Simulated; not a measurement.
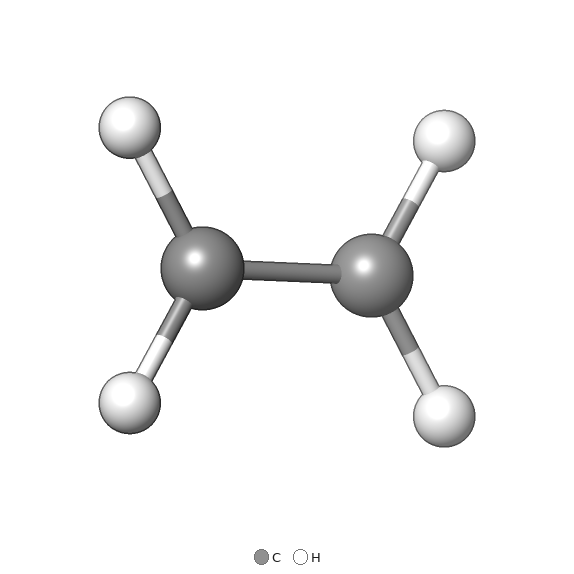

The geometry was computed by an optimisation with PBE0-D4/def2-TZVP. No frequency run is at hand to confirm it as a minimum. Level of theory: RKS PBE0-D4/def2-TZVPP.

What is the LUMO energy (Kohn–Sham orbital)?

0.13 eV.

Estimate the HOMO energy (Kohn–Sham orbital).

−7.91 eV.

Cost: the PBE0-D4/def2-TZVPP run behind this (6 atoms in its input) took 0.95 s of wall time on 2 threads of Arm Neoverse V1. The host was shared with other jobs. The program was a development build.
